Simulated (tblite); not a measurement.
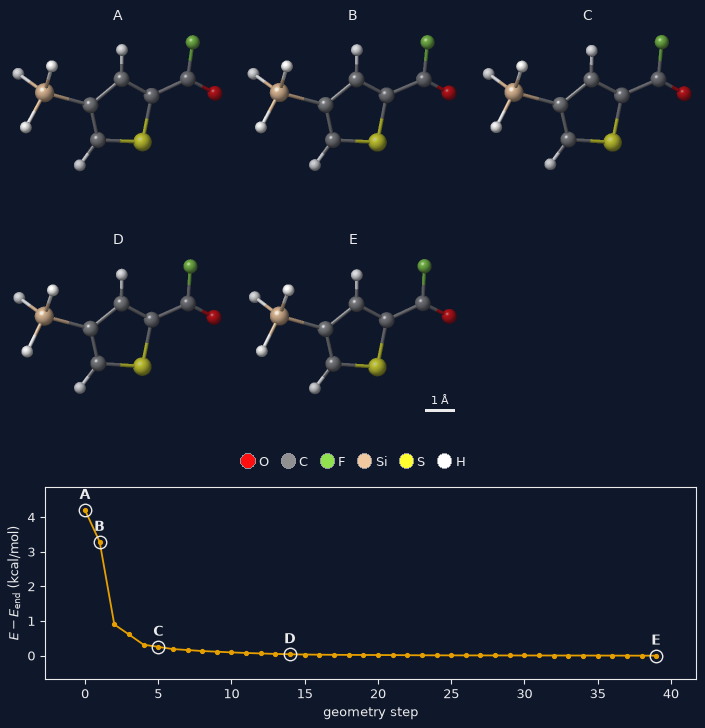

Frames of a relaxation of C5H5FOSSi, marked on the history of the run. A ball-and-stick model, seen at a tilt.

Computed with GFN2-xTB geometry optimisation, gas phase in tblite. 

**What happens along the run?**

The largest move after the best rigid fit is that of the F atom, 0.12 Å. By element the largest moves are F 0.12 Å, H 0.06 Å, O 0.04 Å, S 0.04 Å, C 0.04 Å, Si 0.03 Å. Among the contacts that change: C–O 1.233 → 1.186 Å, H–Si 1.491 → 1.462 Å, C–S 1.707 → 1.735 Å, C–C 1.431 → 1.407 Å. Among the angles between lasting bonds that change: F–C–C 116.0° → 110.8°, O–C–F 115.3° → 119.0°, H–Si–H 108.2° → 111.3°. After 39 geometry steps the energy has fallen by 4.21 kcal/mol. From step 0 to 1: a C atom moves most (0.05 Å), energy −0.92 kcal/mol. From step 1 to 5: O and H atoms move most (0.03 Å), energy −3.03 kcal/mol. From step 5 to 14: the F atom moves most (0.05 Å), energy −0.21 kcal/mol. From step 14 to 39: the O atom moves most (0.04 Å), energy −0.04 kcal/mol.

Cost: the GFN2-xTB geometry optimisation behind this (14 atoms in its input) took 0.23 s of wall time on one thread of Intel Xeon 6975P-C, with a peak memory of 0.18 GiB. The host was shared with other jobs.
